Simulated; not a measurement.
## Li(110) slab, 5 layers: a soft mode frozen in

Aim: this structure of Li(110) slab, 5 layers is to be tested for unstable modes, and one is followed downhill.

Program: an electronic-structure code. Level of theory: DFT PBEsol, scalar-relativistic, plane waves, PAW; PAW set soft_1. Results are calculated unless marked as measured.

### Step 1. The starting structure

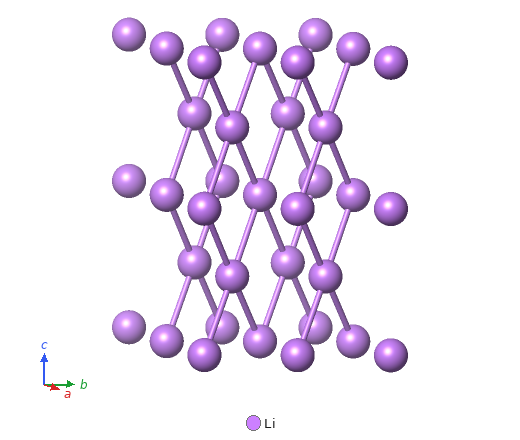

The cell as given, slightly off an axis (lithium purple). 2×2×1 cells are drawn. Bonds to atoms that aren't drawn are left out. Some periodic images of atoms are drawn too.

The cell holds 5 atoms: 5 Li. Cell: a = 3.026 Å, b = 3.026 Å, c = 43.542 Å, α = 90.0°, β = 90.0°, γ = 65.5°. Vacuum lies along c.

### Step 2. The dispersion

The cell comes from relaxations at this level that are not shown. Stability and thermal properties need the whole zone. Linear response on a 4×4×1 q mesh gives force constants as far as a supercell of that size would.

input.yaml reads:

```yaml
crystal:
  lattice:
    - [1.6378411399, 2.5445227772, 0.0]
    - [-1.6378411399, 2.5445227772, 0.0]
    - [0.0, 0.0, 43.542428472]
  atoms:
    - { symbol: Li, position: [0.0, 0.0, 0.1521231316] }
    - { symbol: Li, position: [0.5, 0.5, 0.2063741612] }
    - { symbol: Li, position: [0.0, 0.0, 0.2626313093] }
    - { symbol: Li, position: [0.5, 0.5, 0.3188884574] }
    - { symbol: Li, position: [0.0, 0.0, 0.373139487] }
  periodic: [true, true, false]
kpoints:
  mp_grid: { grid: [12, 12, 1] }
hamiltonian:
  xc: pbesol
  pseudopotentials: { kind: paw, paw: { folder: soft_1 }, xc_functional: pbe }
scf:
  occupations: { method: methfessel_paxton, width: 0.2 }
output:
  eigenvalues: true
phonons:
  method: dfpt
  qmesh: [4, 4, 1]
  temperatures: { t_max: 1000, t_step: 50 }
  qpath:
    path: [[0.0, 0.0, 0.0], [0.5, 0.5, 0.0], [0.6464212, 0.3535788, 0.0]]
    npoints: 10
```

Launch:

```console
$ dft run input.yaml --threads 8 --pin off --max-ram 16384MiB --backend cpu --events-out ev --progress --plain --runs-dir out
```

Numbers of over 12 decimals in the logs are rounded to 6 here.

The log of the run:

```text
Warning: crystal.symmetry: narrowed to the stabiliser of the run's FFT grids — unitary ops 8 → 4. A phonons.method: dfpt run fills in the rows of the dynamical matrix that it does not solve by its symmetry operations, which is exact only for operations that map its FFT grids onto themselves: filled in by any other, the frequencies could depend on the order in which like atoms are typed, or, by more than the grids' own error, on where the crystal sits among the grids' points. Excluded: 4 operations. The run can therefore solve more perturbations, solve them on more k-points, or both, and cost more. [rest of the remark cut]
Engine: dft, aarch64-unknown-linux-gnu
Pseudopotentials: kind: paw
Pseudopotential: Li, paw, valence charge 3, recommended cutoff 420 eV (normal), soft_1/Li.paw
Functional definition: PBEsol
  exchange = pbesol_x
  correlation = pbesol_c
Crystal: 5 atoms, lattice volume = 362.928 Å³
Basis set: ecut = 420 eV, 7045 PW (Γ), exchange–correlation on 48×48×600 points (8 copies of the dense FFT grid, shifted against one another)
Bands: 13, of which v1, the nominal top of the filled ones, is band 8 counted from 1 (7 counted from 0)
Symmetry: 8 space group operations
k-points: 43 of 144 (irreducible under 4 space group operations)
Non-local potential: Li, projectors of the file, l = 0: 3, l = 1: 2, l = 2: 1
PAW form: soft (Blöchl's): semilocal exchange-correlation on the pseudo side does not see the compensation charge
PAW one-centre angular grid: Li, 110 points (default); XC on 64 Gauss nodes
Initial density: superposition of atomic densities (neutral atoms: chi_scale 0, normalization atom)
Initial wavefunctions: pseudopotential atomic-orbital guess
Functional: x = pbesol(κ = 0.804, μ = 0.123457), c = pbesol(β = 0.046)
SCF iter   1: F=—  HF=-1015.316957 eV  |F-HF|=—  |Δ(HF+E_count)|=         —  Δρ=7.53e-3  dr2=7.06e0  ethr=3.10e-3  ⟨swp⟩=12.2  Hψ=5817  notcnv=0
preconditioner: auto → LDOS  [metal: Δε(μ)=0.047 eV  Ē_g=4.211 eV  σ=0.200 eV  W_gap=0.19  n_scr=22 (ndim 8)  ℏωp=4.4 eV  f_vac=0.638  D(μ)=1.84/eV (n_scr^D=12)  β→1.0]
SCF iter   2: F=—  HF=-1015.871387 eV  |F-HF|=—  |Δ(HF+E_count)|=   5.54e-1  S|Δr|=    0.00e0  Δρ=1.30e-2  dr2=2.68e1  ethr=3.10e-3  ⟨swp⟩=7.5  Hψ=6616  notcnv=0  recentre
automatic band count: the SCF goes on with 18 bands, as 13 were too few: the levels above may hold too much charge
SCF iter   3: F=—  HF=-1014.545125 eV  |F-HF|=—  |Δ(HF+E_count)|=    1.33e0  S|Δr|=    0.00e0  Δρ=2.97e-3  dr2=1.12e0  ethr=3.10e-3  ⟨swp⟩=5.7  Hψ=2208  notcnv=0  defer=96
SCF iter   4: F=—  HF=-1014.455952 eV  |F-HF|=—  |Δ(HF+E_count)|=   8.92e-2  S|Δr|=    0.00e0  Δρ=1.25e-3  dr2=1.62e-1  ethr=3.10e-3  ⟨swp⟩=3.0  Hψ=1369  notcnv=0  defer=109
SCF iter   5: F=—  HF=-1014.446703 eV  |F-HF|=—  |Δ(HF+E_count)|=   9.25e-3  S|Δr|=    0.00e0  Δρ=2.26e-4  dr2=2.37e-3  ethr=1.08e-3  ⟨swp⟩=1.6  Hψ=841  notcnv=0  defer=108
SCF iter   6: F=—  HF=-1014.446390 eV  |F-HF|=—  |Δ(HF+E_count)|=   3.14e-4  S|Δr|=    0.00e0  Δρ=1.11e-4  dr2=1.37e-3  ethr=1.58e-5  ⟨swp⟩=1.7  Hψ=779  notcnv=0  defer=108
SCF iter   7: F=—  HF=-1014.446291 eV  |F-HF|=—  |Δ(HF+E_count)|=   9.92e-5  S|Δr|=    0.00e0  Δρ=3.54e-5  dr2=1.59e-4  ethr=9.10e-6  ⟨swp⟩=1.1  Hψ=669  notcnv=0  defer=108
SCF iter   8: F=—  HF=-1014.446274 eV  |F-HF|=—  |Δ(HF+E_count)|=   1.68e-5  S|Δr|=    0.00e0  Δρ=5.62e-6  dr2=5.34e-6  ethr=1.06e-6  ⟨swp⟩=1.5  Hψ=723  notcnv=0  defer=108
SCF iter   9: F=—  HF=-1014.446273 eV  |F-HF|=—  |Δ(HF+E_count)|=   4.47e-7  S|Δr|=    0.00e0  Δρ=1.67e-6  dr2=5.59e-7  ethr=3.56e-8  ⟨swp⟩=1.6  Hψ=727  notcnv=0  defer=108
SCF iter  10: F=—  HF=-1014.446264 eV  |F-HF|=—  |Δ(HF+E_count)|=   9.14e-6  S|Δr|=    0.00e0  Δρ=2.85e-7  dr2=6.57e-9  ethr=3.73e-9  ⟨swp⟩=1.5  Hψ=809  notcnv=0  defer=108
SCF iter  11: F=—  HF=-1014.446264 eV  |F-HF|=—  |Δ(HF+E_count)|=  1.48e-10  S|Δr|=    0.00e0  Δρ=3.26e-8  dr2=1.38e-11  ethr=4.38e-11  ⟨swp⟩=1.8  Hψ=745  notcnv=0  defer=108
SCF iter  12: F=-1014.446264 eV  HF=-1014.446264 eV  |F-HF|=2.00e-11  |Δ(HF+E_count)|=  9.28e-11  S|Δr|=    0.00e0  Δρ=6.37e-9  dr2=8.04e-13  ethr=1.00e-12  ⟨swp⟩=25.1  Hψ=7978  notcnv=0
SCF 1 converged in 12 iterations: F = -1014.446264 eV  dr2 = 8.04e-13
  greatest PAW one-centre occupation: 1.000 electrons in one spin orbital (limit 2), on the Li atom at site 4 (counted from 0), in its partial waves of l = 0
phonons: the bands overlap, so this run is a metal and interpolates without the dipole-dipole term. If the crystal is really an insulator or semiconductor, its LO-TO splitting is missing
NSCF: frozen V_eff on 43 k-points
NSCF: frozen V_eff on 43 k-points
DFPT response loops at q = (0, 0, 0) (fractional): preconditioner auto → none (partly filled bands, converged f_vac=0.656); β = 0.50; Broyden in place of MSR1
NSCF: frozen V_eff on 288 k-points
DFPT response loops at q = (0, 0.25, 0) (fractional): mixed as the last ones told, above
NSCF: frozen V_eff on 148 k-points
DFPT response loops at q = (0, -0.5, 0) (fractional): mixed as the last ones told, above
NSCF: frozen V_eff on 156 k-points
DFPT response loops at q = (0.25, 0.25, 0) (fractional): mixed as the last ones told, above
NSCF: frozen V_eff on 288 k-points
DFPT response loops at q = (0.25, -0.5, 0) (fractional): mixed as the last ones told, above
NSCF: frozen V_eff on 156 k-points
DFPT response loops at q = (0.25, -0.25, 0) (fractional): mixed as the last ones told, above
NSCF: frozen V_eff on 86 k-points
DFPT response loops at q = (-0.5, -0.5, 0) (fractional): mixed as the last ones told, above
SCF converged after 12 iterations
Stability not checked: this state was not tested for a lower state beside it, because cold or Methfessel-Paxton smearing, or corrected tetrahedra, fill the levels in a way that the test cannot read (fill_not_monotonic; see scf.lower_state_search)
Free energy (F): -1014.446264 eV
Harris-Foulkes:  -1014.446264 eV  (|F-HF|=2.00e-11)
Internal energy: -1014.447107 eV  (E = F + TS)
E sigma→0 (E₀):  -1014.446475 eV
Entropy (-TS):   0.000843 eV (0.169 meV/atom)
Fermi energy:    -3.266781 eV
--- Per-component energies (eV) ---
  E_band       = -516.675767
  E_kinetic    = 77.573759
  E_local      = -17585.935930  (includes V_loc(G=0)·N_el)
  E_nonlocal   = -98.646038
  E_hartree    = 8611.631551
  E_xc         = -39.962649
  E_vxc        = -51.802417  (∫ρ·V_xc dr)
  E_paw        = -112.658457  (= ΣΔE_a)
  E_vpaw       = -81.129422  (= ΣTr[D̂ρ^β])
  E_aug_tail   = 0.001283  (compensation charges beyond the density's cutoff)
  E_ewald      = 8133.549375
  E_smearing   = 0.000843  (= −TS)
  E_closure    = 0.000000  (closes the sum)
  Σ components = -1014.446264   (vs F -1014.446264, Δ=0.00e0)
--- Band table (eV; the first three rows and the last of 43) ---
  k-point 0: bands = [... 4 lower, -49.1898, -6.7106, -6.3331, -5.5903, -4.5904, -3.5300, -3.0046, -0.3667 (-0.3770°), ... 6 higher]
  k-point 1: bands = [... 4 lower, -49.1894, -6.6085, -6.2310, -5.4867, -4.4820, -3.4095, -2.8689, -0.2526 (-0.2615°), ... 6 higher]
  k-point 2: bands = [... 4 lower, -49.1883, -6.3018, -5.9252, -5.1777, -4.1613, -3.0541, -2.4619, 0.0631 (0.0581°), ... 6 higher]
  k-point 42: bands = [... 4 lower, -49.1771, -3.2811, -2.8435, -1.9203, -0.6298, -0.4919, -0.2619, 0.2320, ... 6 higher]
  ° read free of the cell's end (the report's vacuum.weakly_bound_levels)
--- Phonons (Γ-DFPT): 15 representative perturbations + reference (Σ response iterations 50) ---
  ASR residual: 5.487e-6 → 0.000e0 eV/Å²; symmetrization residual: 6.427e-7 eV/Å²
  The last average, over the group as it would stand without the narrowing to the FFT grids, took up to 1.829e-6 eV/Å² of the zone centre's force constants
  ASR residual per site (eV/Å²): 2.33e-6 5.29e-6 2.21e-6 5.49e-6 2.29e-6
  Γ frequencies (cm⁻¹): -55.65 -50.23 -34.73 -15.73 0.00 0.00 0.00 61.85 102.93 121.62 167.03 185.28 196.29 276.00 320.27
--- Phonons (arbitrary-q DFPT): 7 irreducible q on the 4×4×1 mesh ---
  q = [0.0000, 0.0000, 0.0000] (star 1, of the zone-centre solve; hermiticity 8.76e-7, symmetrization 3.96e-13, taken by the last average 1.25e-6): -55.65 -50.23 -34.73 -15.73 -0.00 -0.00 0.00 61.85 102.93 121.62 167.03 185.28 196.29 276.00 320.27
  q = [0.0000, 0.2500, 0.0000] (star 4, 15 solved perturbations on 144 of 144 k-point pairs: no pair is spared here; hermiticity 5.92e-7, symmetrization 3.44e-9, taken by the last average 1.69e-6): 61.28 71.06 93.52 96.24 124.85 126.85 132.53 173.94 194.95 221.72 225.73 264.60 266.91 289.61 311.30
  q = [0.0000, -0.5000, 0.0000] (star 2, 15 solved perturbations on 74 of 144 k-point pairs; hermiticity 2.36e-6, symmetrization 2.71e-9, taken by the last average 4.25e-7): 91.77 107.71 127.66 134.17 154.36 186.03 189.05 217.69 238.52 248.87 297.39 308.83 315.26 323.23 324.84
  q = [0.2500, 0.2500, 0.0000] (star 2, 15 solved perturbations on 78 of 144 k-point pairs; hermiticity 5.16e-7, symmetrization 3.05e-9, taken by the last average 6.82e-7): -20.27 96.48 128.04 147.18 186.33 201.83 204.15 211.40 217.38 231.86 233.95 237.44 254.15 285.99 321.93
  q = [0.2500, -0.5000, 0.0000] (star 4, 15 solved perturbations on 144 of 144 k-point pairs: no pair is spared here; hermiticity 1.24e-6, symmetrization 2.59e-9, taken by the last average 2.69e-7): 92.32 120.37 143.63 196.89 230.23 231.10 246.33 259.87 278.64 287.67 292.86 301.31 304.49 314.49 319.60
  q = [0.2500, -0.2500, 0.0000] (star 2, 15 solved perturbations on 78 of 144 k-point pairs; hermiticity 8.37e-7, symmetrization 2.85e-9, taken by the last average 3.03e-7): 121.54 132.93 185.02 198.73 217.48 224.40 236.48 237.43 249.08 251.09 251.35 286.30 291.67 309.45 313.79
  q = [-0.5000, -0.5000, 0.0000] (star 1, 15 solved perturbations on 43 of 144 k-point pairs; hermiticity 4.41e-7, symmetrization 1.40e-9, taken by the last average 1.30e-7): -36.26 88.17 180.36 200.92 202.38 240.08 284.23 285.71 301.43 302.12 305.01 314.08 327.46 327.71 339.95
  sum rule: each row above includes the acoustic sum rule's correction from the zone centre's row sums; it moved no ω² by more than (0.46 cm⁻¹)²
  mesh force constants: q→R imaginary residual 2.97e-18; ASR residual 5.487e-6 → 0.000e0 eV/Å²; symmetrization residual 8.882e-16 eV/Å²
  interpolated dispersion: 21 rows × 15 modes
  density of states and harmonic sums: on the 24×24×1 q-mesh, interpolated from the force constants of a 4×4×1 supercell (no non-analytic term)
  largest difference from the sums on the solved wave vectors: F 1.10e-1 eV, S 1.49e-4 and C_V 3.90e-5 eV/K
  zero-point energy: 0.193647 eV/cell   skipped modes (ω ≤ 0): 39, of them read as no rigid motion or as one in doubt: 36 (1.684e-1 modes/cell left out, lowest -55.65 cm⁻¹)   left out of the sums: 1.16e-2 of the cell's modes: C_V's classical limit lies that fraction below 3 k_B per atom; for a crystal, a wire or a layer, F and S can be off by more, and a phonons.interpolated_qmesh denser along its periods is the remedy for the sampling
```

Wall time 7.9 min (8 threads of Arm Neoverse V2, shared host); peak memory 2.2 GiB.

Numbers from this step:

```
gap on the k-mesh                                       : 0 eV
sum-rule residual before enforcement                    : 5.49e-6 eV/Å²
lowest frequency on the path                            : -55.65 cm⁻¹
point group                                             : mmm
highest frequency on the path or at a solved wavevector : 340 cm⁻¹
area per atom                                           : 1.667 Å²
highest optical mode at the zone centre (no LO-TO term) : 320.3 cm⁻¹
lowest optical zone-centre mode                         : -55.65 cm⁻¹
lowest mode on the q mesh (acoustic modes at Γ apart)   : -55.65 cm⁻¹
```

Frequencies (cm⁻¹) solved at each irreducible wavevector; negative means imaginary. Frequencies by wavevector, by row:

| q in reciprocal lattice units | star | mode 1 | mode 2 | mode 3 | mode 4 | mode 13 | mode 14 | mode 15 |
| --- | --- | --- | --- | --- | --- | --- | --- | --- |
| 0 0 0 | 1 | -55.6 | -50.2 | -34.7 | -15.7 | 196.3 | 276 | 320.3 |
| 0 0.25 0 | 4 | 61.3 | 71.1 | 93.5 | 96.2 | 266.9 | 289.6 | 311.3 |
| 0 -0.5 0 | 2 | 91.8 | 107.7 | 127.7 | 134.2 | 315.3 | 323.2 | 324.8 |
| 0.25 0.25 0 | 2 | -20.3 | 96.5 | 128 | 147.2 | 254.2 | 286 | 321.9 |
| 0.25 -0.5 0 | 4 | 92.3 | 120.4 | 143.6 | 196.9 | 304.5 | 314.5 | 319.6 |
| 0.25 -0.25 0 | 2 | 121.5 | 132.9 | 185 | 198.7 | 291.7 | 309.4 | 313.8 |
| -0.5 -0.5 0 | 1 | -36.3 | 88.2 | 180.4 | 200.9 | 327.5 | 327.7 | 339.9 |

Interpolated from a 4×4×1 q mesh. Phonon branches along the path, in cm⁻¹:

| point | branch 1 | branch 2 | branch 3 | branch 4 | branch 12 | branch 13 | branch 14 | branch 15 |
| --- | --- | --- | --- | --- | --- | --- | --- | --- |
| Γ | -56 | -50 | -35 | -16 | 185 | 196 | 276 | 320 |
| Y | -36 | 88 | 180 | 201 | 314 | 328 | 328 | 340 |
| C0 | 109 | 120 | 162 | 203 | 303 | 307 | 319 | 321 |

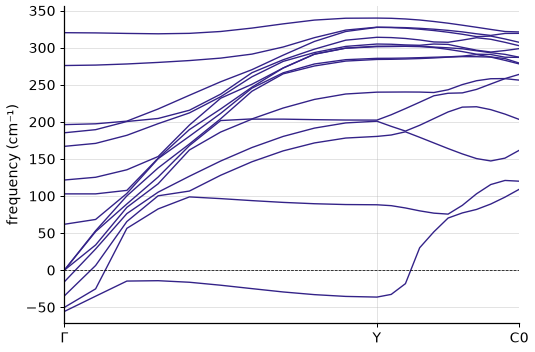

Phonon branches along the path.

Symmetry leaves 7 wavevectors to solve. The lowest mode among them, the acoustic zeros apart, lies at Γ and is imaginary, 55.6i cm⁻¹, so the energy falls along it.

### Step 3. The mode frozen in, largest atomic shift 0 Å

The mode followed lies at Γ with frequency 55.7i cm⁻¹, the softest among the wavevectors solved. At small amplitude the distorted cell has space group no. 38 by a symmetry search on the positions. The undistorted cell that holds it gives the zero of energy on the same k mesh.

Changes to input.yaml since step 2:

```diff
@@ -20,9 +20,4 @@
 output:
+  forces: true
+  stress: true
   eigenvalues: true
-phonons:
-  method: dfpt
-  qmesh: [4, 4, 1]
-  temperatures: { t_max: 1000, t_step: 50 }
-  qpath:
-    path: [[0.0, 0.0, 0.0], [0.5, 0.5, 0.0], [0.6464212, 0.3535788, 0.0]]
-    npoints: 10
```

The log of the run:

```text
[...]
Crystal: 5 atoms, lattice volume = 362.928 Å³
Basis set: ecut = 420 eV, 7045 PW (Γ), exchange–correlation on 48×48×600 points (8 copies of the dense FFT grid, shifted against one another)
Bands: 13, of which v1, the nominal top of the filled ones, is band 8 counted from 1 (7 counted from 0)
Symmetry: 8 space group operations
[...]
k-points: 43 of 144
[...]
k-point 1: bands = [... 4 lower, -49.1893, -6.6084, -6.2310, -5.4866, -4.4820, -3.4095, -2.8689, -0.2526 (-0.2615°), ... 6 higher]
  k-point 2: bands = [... 4 lower, -49.1882, -6.3017, -5.9252, -5.1776, -4.1613, -3.0540, -2.4619, 0.0631 (0.0581°), ... 6 higher]
  k-point 42: bands = [... 4 lower, -49.1771, -3.2810, -2.8435, -1.9202, -0.6297, -0.4919, -0.2618, 0.2320, ... 6 higher]
  ° read free of the cell's end (the report's vacuum.weakly_bound_levels)
[key lines of the parts left out:]
SCF converged after 10 iterations
Free energy (F): -1014.446264 eV
Fermi energy:    -3.266743 eV
P = ½ c Tr σ = 0.0001 N/m
```

Run time: 3.4 s. Hardware: 8 threads; peak memory 0.88 GiB.

Numbers from this step:

| Item | Value |
| --- | --- |
| energy from the undistorted cell | 0 meV/atom |

### Step 4. The mode frozen in, largest atomic shift 0.32 Å

The atoms are moved along the unstable eigenvector, the largest shift by 0.32 Å, with the cell fixed.

input.yaml, the sections that differ from step 3:

```yaml
crystal:
  lattice:
    - [1.6378411399, 2.5445227772, 0.0]
    - [-1.6378411399, 2.5445227772, 0.0]
    - [0.0, 0.0, 43.542428472]
  atoms:
    - { symbol: Li, position: [-0.0360704851, -0.0360704851, 0.1521231316] }
    - { symbol: Li, position: [0.5628801603, 0.5628801603, 0.2063741612] }
    - { symbol: Li, position: [-0.0536193503, -0.0536193503, 0.2626313093] }
    - { symbol: Li, position: [0.5628801603, 0.5628801603, 0.3188884574] }
    - { symbol: Li, position: [-0.0360704851, -0.0360704851, 0.373139487] }
  periodic: [true, true, false]
output:
  forces: true
  stress: true
  eigenvalues: true
  write_density: true
  write_potential: true
  elf: true
  volumetric_format: npy
# kpoints, hamiltonian, scf: as in step 3
```

The log of the run:

```text
[...]
Crystal: 5 atoms, lattice volume = 362.928 Å³
Basis set: ecut = 420 eV, 7045 PW (Γ), exchange–correlation on 48×48×600 points (8 copies of the dense FFT grid, shifted against one another)
Bands: 13, of which v1, the nominal top of the filled ones, is band 8 counted from 1 (7 counted from 0)
Symmetry: 4 space group operations
[...]
k-points: 43 of 144 (time reversal used)
[...]
k-point 1: bands = [... 4 lower, -49.1827, -6.6041, -6.2253, -5.4825, -4.4787, -3.4054, -2.8654, -0.2506 (-0.2596°), ... 6 higher]
  k-point 2: bands = [... 4 lower, -49.1815, -6.2974, -5.9191, -5.1726, -4.1566, -3.0487, -2.4591, 0.0691 (0.0639°), ... 6 higher]
  k-point 42: bands = [... 4 lower, -49.1717, -3.1224, -2.7781, -2.0506, -1.3722, -1.2690, 0.4812, 0.5309, ... 6 higher]
  ° read free of the cell's end (the report's vacuum.weakly_bound_levels)
[key lines of the parts left out:]
SCF converged after 10 iterations
Free energy (F): -1014.451680 eV
Fermi energy:    -3.264758 eV
P = ½ c Tr σ = 0.0361 N/m
```

Wall time 6.2 s (8 threads); peak memory 0.84 GiB.

This step gave:

* energy from the undistorted cell: -1.001 meV/atom

The energy, extrapolated to zero smearing, is -1.00 meV/atom against the undistorted cell.

### Step 5. Energy along the mode, all amplitudes (two of the runs are shown above)

An imaginary frequency means negative curvature, so the energy should fall and then rise again as anharmonic terms take over.

Numbers from this step:

```yaml
depth_at_the_lowest_point_sampled: 1.001 meV/atom
largest_atomic_shift_at_that_point: 0.32 Å
```

Energy from the parent against largest atomic shift:

| largest atomic shift (Å) | energy from the parent (meV/atom) |
| --- | --- |
| 0.000 | 0 |
| 0.040 | -0.036 |
| 0.080 | -0.14 |
| 0.140 | -0.404 |
| 0.220 | -0.832 |
| 0.320 | -1.00 |
| 0.450 | 0.845 |
| 0.600 | 8.39 |

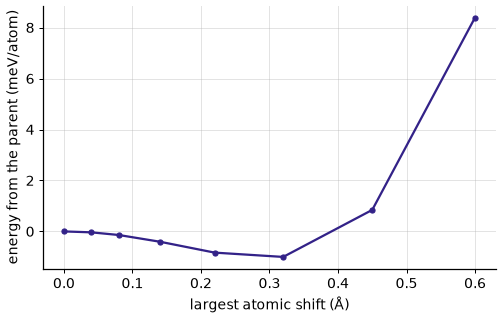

Energy from the parent, plotted against largest atomic shift.

Displacement at unit largest shift by atom:

| atom | x (Å) | y (Å) | z (Å) | size |
| --- | --- | --- | --- | --- |
| Li1 | 0.00 | -0.57 | 0.00 | 0.57 |
| Li2 | 0.00 | 1.00 | 0.00 | 1.00 |
| Li3 | 0.00 | -0.85 | 0.00 | 0.85 |
| Li4 | 0.00 | 1.00 | 0.00 | 1.00 |
| Li5 | 0.00 | -0.57 | 0.00 | 0.57 |

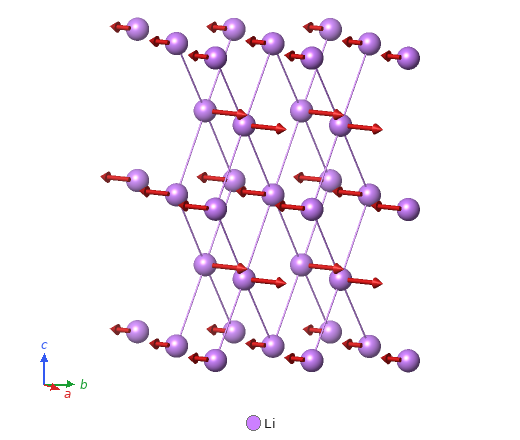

Displacement at unit largest shift as arrows, the longest 1 Å. Bonds to atoms that aren't drawn are left out. 2×2×1 cells are drawn. Some periodic images of atoms are drawn too.

The lowest of the steps tried is at 0.32 Å, 1.00 meV/atom below the parent; the bottom of the well need not coincide with a step.

[end of part 1 of 3]

[Logs are printed without paths, hosts, clocks, repeated set-up lines and the standing remarks that a program may print on its own settings, such as how far it seeks lower states.]

[Hosts, paths, dates, database ids (printed as entryN), source tags and the programs' standing remarks are cut or masked in the printed files.]
